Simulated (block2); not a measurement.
# SiCl2 (SMILES Cl[Si]Cl): DMRG/STO-3G

Aim: the vertical singlet–triplet gap of SiCl2 at DMRG/STO-3G, from 2 runs. Input form: a Python script.

The calculation is run with block2 0.5.4.

4 further runs of the same task are left out: 4 set aside as unsound or not needed.

### 1 The structure to begin with

SiCl2 has 3 atoms, charge 0, and is taken as a singlet. SMILES: `Cl[Si]Cl`. The shape is that of a PBE0-D4/def2-TZVP optimisation.

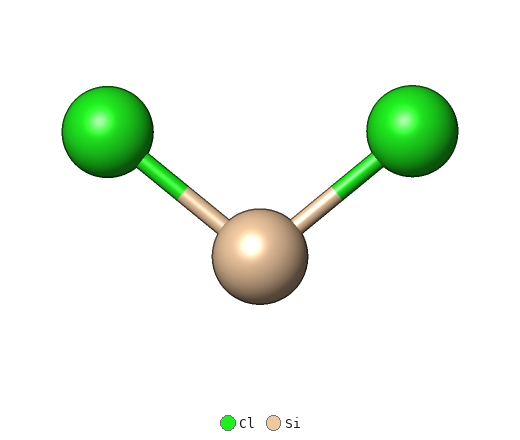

Viewed from a chosen angle; chlorine green, silicon light orange.

### 2 A single-point energy at DMRG/STO-3G

Input file job.py:

```python
import numpy as np
from pyscf import cc, dft, gto, lo, mcscf, mp, scf
from pyblock2._pyscf.ao2mo import integrals as itg
from pyblock2.driver.core import DMRGDriver, SymmetryTypes

mol = gto.M(atom="""
Cl     0.55520154     3.03074276     0.63872743
Si    -1.45527809    -0.01965315    -0.79746442
Cl     0.90007655    -3.01108961     0.15873699
""", basis="sto-3g", unit="bohr", charge=0, spin=0, verbose=4)
print("nao                           : %d" % (mol.nao))
mf = scf.RHF(mol)
mf.conv_tol = 1e-10
mf.max_cycle = 200
mf.kernel()
if not mf.converged:
    mf = mf.newton().run(mf.mo_coeff, mf.mo_occ)
print("E(HF)                         : %.10f" % (mf.e_tot))
ref = mf
pt = mp.MP2(ref, frozen=15).run()
mycc = cc.CCSD(ref, frozen=15)
mycc.max_cycle = 150
mycc.kernel()
print("E(MP2)                        : %.10f" % (pt.e_tot))
if mycc.converged:
    print("E(CCSD)                       : %.10f" % (mycc.e_tot))
    print("E(CCSD(T))                    : %.10f" % (mycc.e_tot + mycc.ccsd_t()))
    print("T1 diagnostic                 : %.4f" % (mycc.get_t1_diagnostic()))
ks = dft.RKS(mol, xc="r2scan").set(conv_tol=1e-9, verbose=3).run()
if ks.converged:
    print("E(r2SCAN)                     : %.8f" % (ks.e_tot))
ks = dft.RKS(mol, xc="m06l").set(conv_tol=1e-9, verbose=3).run()
if ks.converged:
    print(f"E(M06-L)                      : {ks.e_tot:.8f}")
ks = dft.RKS(mol, xc="b3lyp").set(conv_tol=1e-9, verbose=3).run()
if ks.converged:
    print(f"E(B3LYP)                      : {ks.e_tot:.8f}")
mo = mf.mo_coeff.copy()
for a, b in ((15, 24), (24, 27)):
    if b - a > 1:
        mo[:, a:b] = lo.Boys(mol, mo[:, a:b]).kernel()
mf.mo_coeff = mo
ncas, n_elec, spin, ecore, h1e, g2e, orb_sym = itg.get_rhf_integrals(mf, ncore=15, ncas=12, pg_symm=False, g2e_symm=1)
driver = DMRGDriver(scratch="./tmp", symm_type=SymmetryTypes.SU2, stack_mem=1500 << 20, n_threads=1)
idx = driver.orbital_reordering(h1e, g2e, method="fiedler")
print("orbital order:", idx.tolist())
h1e = h1e[np.ix_(idx, idx)]
g2e = g2e[np.ix_(idx, idx, idx, idx)]
orb_sym = np.array(orb_sym)[idx]
driver.initialize_system(n_sites=ncas, n_elec=n_elec, spin=spin, orb_sym=orb_sym)
mpo = driver.get_qc_mpo(h1e=h1e, g2e=g2e, ecore=ecore, iprint=1)
occs = np.array([1.9] * 9 + [0.1] * 3)[idx]
ket = driver.get_random_mps(tag="GS", bond_dim=25, nroots=1, occs=occs)
bond_dims = [25] * 3 + [50] * 4 + [75] * 3 + [100] * 2
noises = [0.001] * 3 + [0.0001] * 4 + [0.0001] * 3 + [1e-05] * 2 + [0]
thrds = [1e-08] * 12
e = driver.dmrg(mpo, ket, n_sweeps=18, tol=1e-07, bond_dims=bond_dims, noises=noises, thrds=thrds, iprint=1)
ms, dws, es = driver.get_dmrg_results()
print("max discarded weight          : %.3e" % (dws[-1]))
print(f"final energy                  : {e:.10f}")
dm1 = driver.get_1pdm(ket)
print("occupation numbers            :", np.round(np.linalg.eigvalsh(dm1)[::-1], 5).tolist())
c_act = mf.mo_coeff[:, 15:27][:, idx]
dm_ao = c_act @ dm1 @ c_act.T + 2 * mf.mo_coeff[:, :15] @ mf.mo_coeff[:, :15].T
print("dipole / D                    :", np.round(scf.hf.dip_moment(mol, dm_ao, verbose=0), 4).tolist())
print("max block entropy             : %.4f" % (max(driver.get_bipartite_entanglement(ket))))
csf, coef = driver.get_csf_coefficients(ket, cutoff=0.1, iprint=1)
print("leading coefficient squared   : %.4f" % (np.max(np.abs(coef)) ** 2))
ci = mcscf.CASCI(mf, 12, (9, 9))
ci.fix_spin_(ss=0)
ci.fcisolver.conv_tol = 1e-10
ci.fcisolver.max_cycle = 200
ci.kernel()
print(f"E(FCI)                        : {ci.e_tot:.10f}")
```

Started as:

```bash
python job.py
```

Output:

```text
[INPUT] verbose = 4
[INPUT] num. atoms = 3
[INPUT] num. electrons = 48
[INPUT] charge = 0
[INPUT] spin (= nelec alpha-beta = 2S) = 0
[INPUT] symmetry False subgroup None
[INPUT] Mole.unit = bohr
[INPUT] Symbol           X                Y                Z      unit          X                Y                Z       unit  Magmom
[INPUT]  1 Cl     0.293800002436   1.603800000753   0.337999999945 AA    0.555201540000   3.030742760000   0.638727430000 Bohr   0.0
[INPUT]  2 Si    -0.770100000779  -0.010399999103  -0.421999997584 AA   -1.455278090000  -0.019653150000  -0.797464420000 Bohr   0.0
[INPUT]  3 Cl     0.476299998343  -1.593400001650   0.083999997638 AA    0.900076550000  -3.011089610000   0.158736990000 Bohr   0.0

[... 70 lines left out ...]
Init t2, MP2 energy = -1194.8824296446  E_corr(MP2) -0.0382233362018515
[... 27 lines left out ...]
converged SCF energy = -1196.54729141857
[... 21 lines left out ...]
converged SCF energy = -1196.57009761793
[... 59 lines left out ...]
integral symmetrize error =  0.0
integral cutoff error =  0.0
[... 60 lines left out ...]
final energy                  : -1194.8975576552
[... 6 lines left out ...]
Sum of weights of included CSF =    0.956591941756891
[... 1 line left out ...]
CSF          0 222202002222  =   -0.968981487503217
CSF          1 222200202222  =    0.132916585244070
leading coefficient squared   : 0.9389

******** <class 'pyscf.mcscf.casci.CASCI'> ********
CAS (9e+9e, 12o), ncore = 15, nvir = 0
natorb = False
canonicalization = True
sorting_mo_energy = False
max_memory 1800 MB (current use 283 MB)
******** <class 'pyscf.fci.addons.SpinPenaltyFCISolver'> ********
max. cycles = 200
conv_tol = 1e-10
davidson only = True
linear dependence = 1e-12
level shift = 0.001
max iter space = 12
max_memory 1800 MB
nroots = 1
pspace_size = 400
spin = None
Density matrix diagonal elements [1.98384838 1.98384604 1.9430563  1.9948514  1.99716234 1.99249334
 1.9925036  1.99715602 1.99483538 0.05799152 0.03112965 0.03112603]
CASCI converged
CASCI E = -1194.89755766591  E(CI) = -55.1247889576264  S^2 = 0.0000000
E(FCI)                        : -1194.8975576659
```

It took 13 s on 1 thread of Arm Neoverse V2, shared host; peak memory 0.29 GiB.

### 3 The triplet: the energy at DMRG/STO-3G

Input file block2_dmrg.py:

```python
import numpy as np
from pyscf import cc, dft, gto, mcscf, mp, scf
from pyblock2._pyscf.ao2mo import integrals as itg
from pyblock2.driver.core import DMRGDriver, SymmetryTypes

geom = """
Cl     0.293800     1.603800     0.338000
Si    -0.770100    -0.010400    -0.422000
Cl     0.476300    -1.593400     0.084000
"""
mol = gto.M(
    atom=geom,
    basis="sto-3g",
    charge=0,
    spin=2,
    verbose=3,
)
print("nao = %d" % (mol.nao))
mf = scf.ROHF(mol)
mf.conv_tol = 1e-10
mf.max_cycle = 200
mf.kernel()
if not mf.converged:
    mf = mf.newton().run(mf.mo_coeff, mf.mo_occ)
print(f"SCF energy = {mf.e_tot:.10f}")
# MP2, CCSD and CCSD(T) with the same frozen core
ref = scf.UHF(mol).run(mf.make_rdm1(), conv_tol=1e-10)
pt = mp.MP2(ref, frozen=15).run()
mycc = cc.CCSD(ref, frozen=15)
mycc.max_cycle = 150
mycc.kernel()
print(f"MP2 total energy = {pt.e_tot:.10f}")
if mycc.converged:
    print("CCSD total energy = %.10f" % (mycc.e_tot))
    print("CCSD(T) total energy = %.10f" % (mycc.e_tot + mycc.ccsd_t()))
# a few density functionals on the same geometry and basis
ks = dft.UKS(mol, xc="r2scan").set(conv_tol=1e-9, verbose=3).run(mf.make_rdm1())
if ks.converged:
    print(f"E(r2SCAN) = {ks.e_tot:.8f}")
ks = dft.UKS(mol, xc="m06l").set(conv_tol=1e-9, verbose=3).run(mf.make_rdm1())
if ks.converged:
    print(f"E(M06-L) = {ks.e_tot:.8f}")
ks = dft.UKS(mol, xc="b3lyp").set(conv_tol=1e-9, verbose=3).run(mf.make_rdm1())
if ks.converged:
    print("E(B3LYP) = %.8f" % (ks.e_tot))
# natural orbitals of MP2 give a compact matrix product state
occ_no, mo = mcscf.addons.make_natural_orbitals(mp.MP2(mf.to_uhf(), frozen=15).run())
mf.mo_coeff = mo
ncas, n_elec, spin, ecore, h1e, g2e, orb_sym = itg.get_rhf_integrals(mf, ncore=15, ncas=12, pg_symm=False, g2e_symm=1)
driver = DMRGDriver(scratch="./tmp", symm_type=SymmetryTypes.SU2, stack_mem=1500 << 20, n_threads=1)
# orbital ordering
idx = driver.orbital_reordering(h1e, g2e, method="fiedler")
print("orbital order:", idx.tolist())
h1e = h1e[np.ix_(idx, idx)]
g2e = g2e[np.ix_(idx, idx, idx, idx)]
orb_sym = np.array(orb_sym)[idx]
driver.initialize_system(n_sites=ncas, n_elec=n_elec, spin=spin, orb_sym=orb_sym)
mpo = driver.get_qc_mpo(h1e=h1e, g2e=g2e, ecore=ecore, iprint=1)
occs = np.array([1.8] * 8 + [1.0] * 2 + [0.2] * 2)[idx]
ket = driver.get_random_mps(tag="GS", bond_dim=25, nroots=1, occs=occs)
bond_dims = [25] * 3 + [50] * 3 + [100] * 3
noises = [0.0001] * 3 + [0.0001] * 3 + [1e-05] * 3 + [0]
thrds = [1e-07] * 9
e = driver.dmrg(mpo, ket, n_sweeps=15, tol=1e-06, bond_dims=bond_dims, noises=noises, thrds=thrds, iprint=1)
ms, dws, es = driver.get_dmrg_results()
print("max discarded weight = %.3e" % (dws[-1]))
print(f"final energy = {e:.10f}")
dm1 = driver.get_1pdm(ket)
print("natural occupations =", np.round(np.linalg.eigvalsh(dm1)[::-1], 5).tolist())
c_act = mf.mo_coeff[:, 15:27][:, idx]
dm_ao = c_act @ dm1 @ c_act.T + 2 * mf.mo_coeff[:, :15] @ mf.mo_coeff[:, :15].T
print("dipole / D =", np.round(scf.hf.dip_moment(mol, dm_ao, verbose=0), 4).tolist())
print(f"max block entropy = {max(driver.get_bipartite_entanglement(ket)):.4f}")
csf, coef = driver.get_csf_coefficients(ket, cutoff=0.1, iprint=1)
print("leading coefficient squared = %.4f" % (np.max(np.abs(coef)) ** 2))
# exact diagonalisation in the same space
ci = mcscf.CASCI(mf, 12, (10, 8))
ci.fix_spin_(ss=2)
ci.fcisolver.conv_tol = 1e-10
ci.fcisolver.max_cycle = 200
ci.kernel()
print("exact diagonalisation = %.10f" % (ci.e_tot))
```

Started as:

```bash
python block2_dmrg.py
```

Output:

```text
nao = 27
converged SCF energy = -1194.76604393131
SCF energy = -1194.7660439313
converged SCF energy = -1194.76650156071  <S^2> = 2.0020582  2S+1 = 3.0013718
E(UMP2) = -1194.79047182159  E_corr = -0.0239702608802219
E(SCS-UMP2) = -1194.79214905134  E_corr = -0.025647490629381
E(UCCSD) = -1194.799675583057  E_corr = -0.0331740223490905
MP2 total energy = -1194.7904718216
CCSD total energy = -1194.7996755831
UCCSD(T) correction = -0.00105829868144931
CCSD(T) total energy = -1194.8007338817

WARN: HOMO -0.0837725709147226 >= LUMO -0.126135672876137

WARN: HOMO -0.0433680495024287 >= LUMO -0.11301830008439

WARN: HOMO -0.0670203937573998 >= LUMO -0.1252660310808

WARN: HOMO -0.0668156319305625 >= LUMO -0.126084370669547

WARN: HOMO -0.0665658632998629 >= LUMO -0.126302936182236

WARN: HOMO -0.0665703686442302 >= LUMO -0.126306142542749

WARN: HOMO -0.0665701009172366 >= LUMO -0.12630543139592
[... 6 lines left out ...]
WARN: HOMO -0.0786461883984635 >= LUMO -0.14331387596868
[... 5 lines left out ...]
WARN: HOMO -0.0601802789154777 >= LUMO -0.142413960273191
[... 5 lines left out ...]
WARN: HOMO -0.0598965522735165 >= LUMO -0.142449139372826
[... 6 lines left out ...]
WARN: HOMO -0.0711015328046885 >= LUMO -0.106664959119342
[... 5 lines left out ...]
WARN: HOMO -0.0903127666507644 >= LUMO -0.11966630823943
[... 5 lines left out ...]
WARN: HOMO -0.0903242420935607 >= LUMO -0.119670912035827
[... 6 lines left out ...]
integral symmetrize error =  0.0
integral cutoff error =  0.0
[... 41 lines left out ...]
Sweep =    7 | Direction = backward | Bond dimension =  100 | Noise =  1.00e-05 | Dav threshold =  1.00e-07
Time elapsed =      3.360 | E =   -1194.8010413409 | DE = -8.10e-06 | DW = 5.82201e-07

Sweep =    8 | Direction =  forward | Bond dimension =  100 | Noise =  1.00e-05 | Dav threshold =  1.00e-07
Time elapsed =      4.350 | E =   -1194.8010415537 | DE = -2.13e-07 | DW = 7.80936e-07

Sweep =    9 | Direction = backward | Bond dimension =  100 | Noise =  0.00e+00 | Dav threshold =  1.00e-07
Time elapsed =      5.167 | E =   -1194.8010419546 | DE = -4.01e-07 | DW = 5.30872e-07

max discarded weight = 5.309e-07
final energy = -1194.8010419546
natural occupations = [1.99962, 1.99953, 1.998, 1.99712, 1.99709, 1.99452, 1.9786, 1.97381, 1.00736, 1.00417, 0.02783, 0.02235]
dipole / D = [-3.2507, -0.0438, -1.7813]
max block entropy = 0.2647
DTRIE T =      0.001
Number of CSF =          1 (cutoff =       0.1)
Sum of weights of included CSF =    0.960140923765047

CSF          0 --0022222222  =    0.979867809331977
leading coefficient squared = 0.9601
CASCI E = -1194.80104397136  E(CI) = -55.0292368092012  S^2 = 2.0000000
exact diagonalisation = -1194.8010439714
```

Run time: 13 s. Hardware: 1 thread of Arm Neoverse V2, shared host; peak memory 0.3 GiB.

### 4 What came out

At DMRG/STO-3G, 15 core orbitals frozen:

| quantity | value |
| --- | --- |
| run 1, DMRG/STO-3G: total energy | -1194.89756 Eh |
| run 1, DMRG/STO-3G: dipole moment (of the density that the program reports) | 2.81 D |
| run 1, DMRG/STO-3G: T1 diagnostic of the CCSD step | 0.012 |
| triplet: total energy | -1194.80104 Eh |
| triplet: dipole moment (of the density that the program reports) | 3.71 D |
| vertical energy of the triplet above the singlet | 2.626 eV |

**Reading.** At this shape the triplet lies 2.63 eV (61 kcal/mol) above the singlet. In a minimal basis such a difference can be off by several eV, whatever the method.
